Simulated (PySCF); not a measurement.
**C₄H₁₁NSi₃: density, localisation and related maps**

The calculation's input:

```
{"job": {"kind": "nmr", "xc": "PBE0", "basis": "pcSseg-1"}, "charge": 0, "multiplicity": 1}
N      0.184203    -1.671013    -2.638617
C     -0.422878    -1.498956    -1.678679
C     -1.133359    -1.248146    -0.488503
Si    -2.099678     0.427775    -0.404866
C     -1.225549     0.740988     1.270405
Si    -0.053987    -0.764503     1.054809
C      1.740081    -0.357219     0.614167
Si     2.023615     1.143014    -0.525770
H     -1.778244    -2.103219    -0.284185
H     -1.730527     1.358940    -1.466802
H     -3.551398     0.237725    -0.350264
H     -1.891679     0.647078     2.124114
H     -0.736762     1.706018     1.365150
H     -0.141782    -1.782276     2.115779
H      2.172548    -1.233733     0.131956
H      2.302277    -0.208866     1.535581
H      1.564601     2.356034     0.164959
H      1.303424     0.987945    -1.785044
H      3.465290     1.271665    -0.761650
```

Run with:

```sh
OMP_NUM_THREADS=1 python probes_run.py task.json out
```

Geometry: GFN2-xTB.

Level of theory: PySCF 2.14.0, PBE0/pcSseg-1, SCF density, gas phase, non-relativistic.

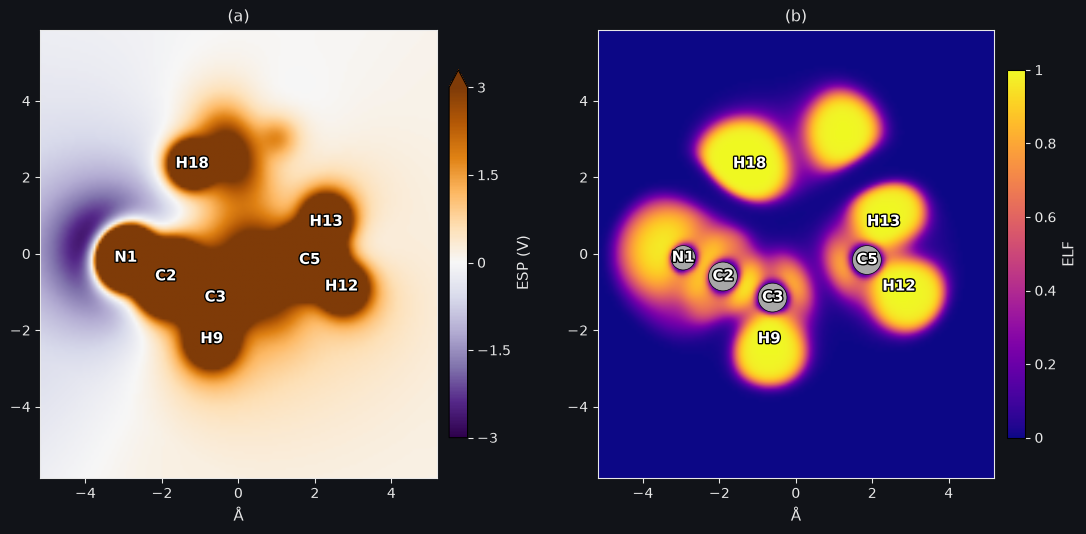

Figure 1. (a) molecular electrostatic potential; (b) electron localisation function on the plane of atoms H12, C5 and H13. Grey discs cover the atomic cores in the ELF map.

**Interpret the plot.**

- The plane passes through N, C and H nuclei.
- C–N (1.15 Å): the ELF peaks at about 0.85 between the atoms (a short, multiple covalent bond).
- C–C (1.41 Å): the ELF peaks at about 0.95 between the atoms (localised, covalent bonding).
- C–H (1.09 Å): the ELF climbs to about 1 towards the hydrogen, as it does in any bond to H (a covalent bond by its length).
- The ELF also peaks beside N1, away from the bonds: lone-pair regions.
- In this plane, outside the dense part of the molecule, the potential is most negative (−2.6 V) near N1.

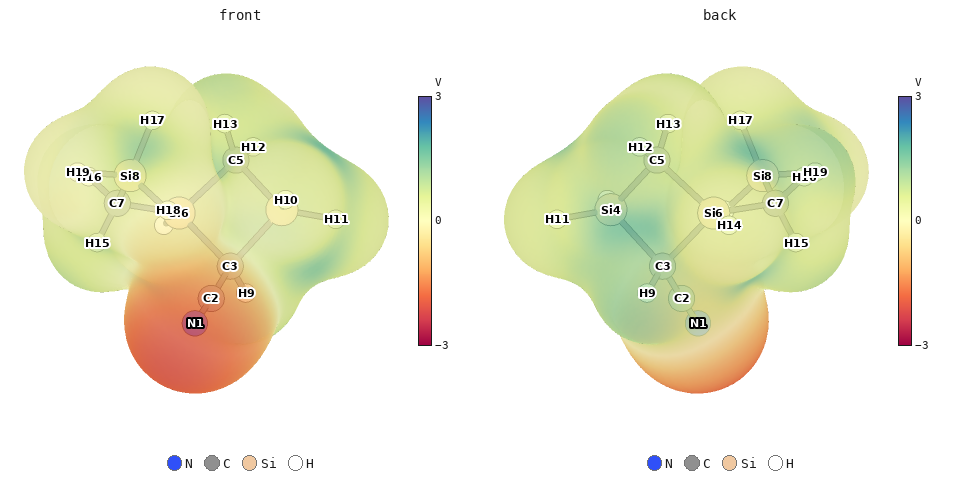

Figure 2. The molecular electrostatic potential painted on the density surface at 0.002 e/bohr³, seen from the front and from behind; the colour scale runs from red (negative) to blue (positive).

**Describe the electrostatic potential map.**

The most negative region (about −2.1 V) lies over N1, the most positive (about +1.6 V) over Si4 and Si6. N1 is a likely acceptor of a hydrogen bond.

The PBE0/pcSseg-1 NMR shielding run behind this (19 atoms in its input) needed 2.9 min (wall time) on one thread of Intel Xeon at 2.5 GHz, with a peak memory of 1 GiB. The host was shared with other jobs.
